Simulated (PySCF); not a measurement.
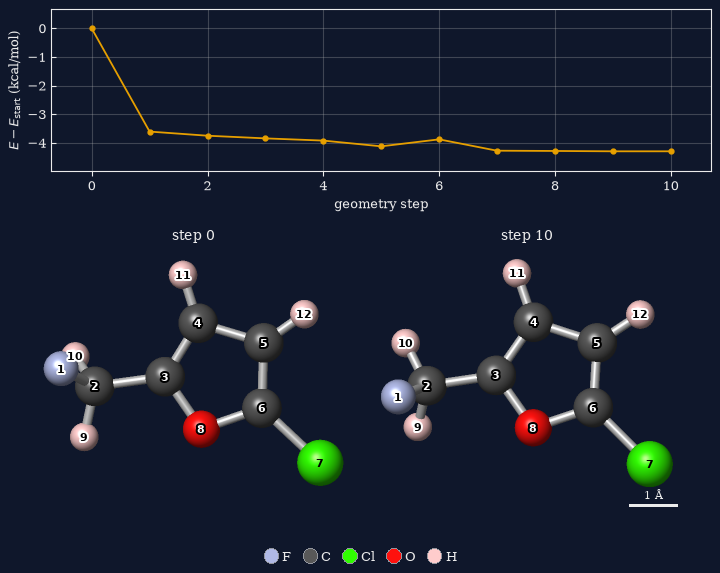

First and last geometry of a relaxation of C5H4ClFO, with the history of the run. A ball-and-stick model, seen face on.

The start comes from GFN2-xTB. Its atoms were then displaced at random by about 0.01 Å.

Theory: PBE0-D3(BJ)/def2-SVP geometry optimisation, gas phase in PySCF. 

**What do the curves and the structures tell?**

It converged. F1 moves most after the best rigid fit: 0.61 Å. Largest moves by element: F 0.61 Å, H 0.49 Å, Cl 0.27 Å, O 0.16 Å, C 0.13 Å. Some distances before and after: C3–C4 1.332 → 1.366 Å, C2–C3 1.503 → 1.478 Å, C4–H11 1.064 → 1.088 Å, F1–C2 1.398 → 1.376 Å. Among the angles between lasting bonds that change: C3–C4–H11 130.7° → 126.0°, F1–C2–H10 104.5° → 108.8°, C4–C3–O8 113.2° → 109.5°. Among other motions, torsion angles change about C2–C3 by about 35°. The energy falls by 4.29 kcal/mol in 10 geometry steps. The run took 2.1 min on 1 thread of Arm Neoverse N1 (shared host).
